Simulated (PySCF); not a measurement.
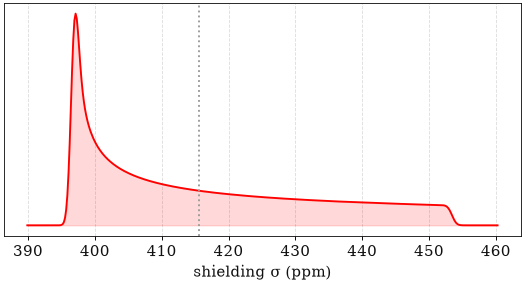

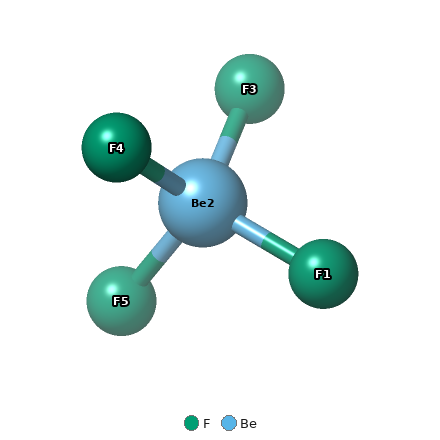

Static powder pattern (¹⁹F) from GIAO shielding tensors of BeF₄²⁻, SMILES [F][Be-2]([F])([F])[F], singlet, WP04/pcSseg-2 (IEF-PCM chloroform) with PySCF, at a PBE0-D3(BJ)/def2-TZVP geometry (no frequency check); absolute shielding, one fixed geometry of the isolated molecule without any motion, no dipolar terms. The dotted line is the isotropic value; skew is 3(σiso − σ22)/span.

The pattern belongs to F5. Give the principal values, span and skew.

F5: σ11, σ22, σ33 = 397, 397, 453 ppm, isotropic 416, span 57 ppm, skew 1.00.

Note: an anion in a basis that has no diffuse functions.

Cost: the WP04/pcSseg-2 NMR shielding run behind this (5 atoms in its input) took 5 s (wall time) on one thread of Intel Xeon 6975P-C, with a peak memory of 0.68 GiB. The host was shared, so the time is rough.
